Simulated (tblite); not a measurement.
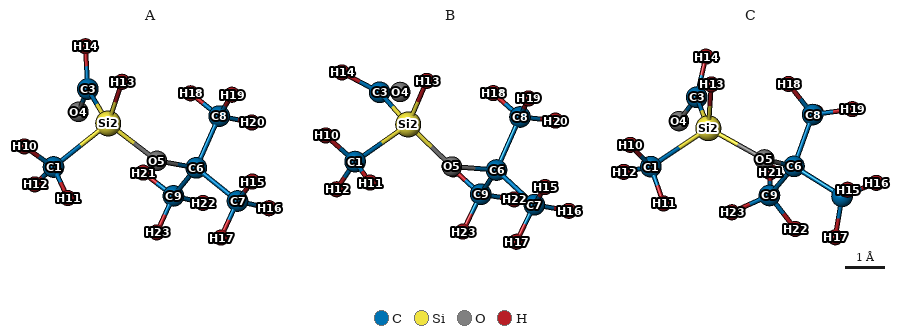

3 geometries from one relaxation of C$_{6}$H$_{14}$O$_{2}$Si, in shuffled order. The picture is a ball-and-stick view, seen at a tilt.

Level of theory: tblite, GFN2-xTB geometry optimisation, gas phase. 

Put them in the order of the run, from the start to the converged end.

C, A, B. They are steps 0, 78, 199, at +30.3 kcal/mol, +1.94 kcal/mol relative to the last. The atom that moves furthest after the best rigid fit is H14 (1.74 Å). By element the largest moves are H 1.74 Å, O 0.94 Å, C 0.49 Å, Si 0.10 Å. Among the contacts that change: Si2–C3 1.834 → 1.929 Å, Si2–O5 1.676 → 1.603 Å, O5–C6 1.365 → 1.420 Å, C8–H19 1.131 → 1.087 Å. Bond angles that change, for instance: Si2–O5–C6 118.1° → 137.0°, C1–Si2–O5 113.6° → 104.9°, O5–Si2–H13 104.8° → 113.3°. Among other motions, groups turn about Si2–C3 by about 95°, C6–C9 by about 55°, Si2–O5 by about 50°. After 199 geometry steps the energy has fallen by 30.3 kcal/mol. The run took 3.3 s on 1 thread of Arm Neoverse N1 (shared host).
